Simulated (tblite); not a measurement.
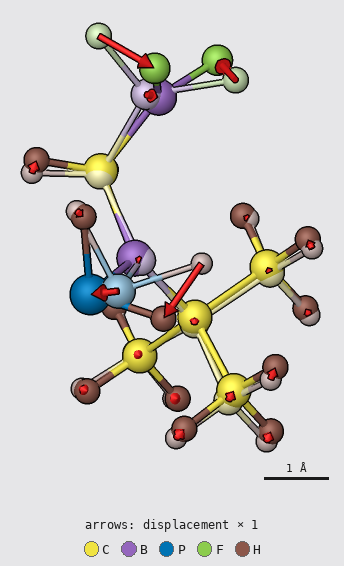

This is a relaxation of C₅H₁₃B₂F₂P. The starting structure is drawn faded, the final one solid; red arrows show the displacements, at their true length. The two geometries are superimposed by the best rigid fit.

The picture is a ball-and-stick view, seen from a free direction.

Level of theory: GFN2-xTB geometry optimisation, gas phase in tblite 0.8.0. 

**What did the optimiser do to the structure, and how much energy did it gain?**

The largest moves after the best rigid fit, 1.06 Å, are those of F and H atoms. By element the largest moves are H 1.06 Å, F 1.05 Å, P 0.50 Å, B 0.27 Å, C 0.19 Å. Some distances before and after: B–F 1.452 → 1.319 Å, H–P 1.464 → 1.382 Å, B–P 1.949 → 1.882 Å, B–C 1.632 → 1.600 Å. Bond angles that change, for instance: B–P–H 93.4° → 100.5°, F–B–F 120.3° → 113.5°, C–B–F 119.8° → 123.7°. Among other motions, groups turn about B–C by about 40°, B–P by about 30°. Over 136 geometry steps the energy falls by 89.6 kJ/mol. Cost: 4.4 s on 1 thread of Intel(R) Xeon(R) Processor @ 2.50GHz, on a shared host.
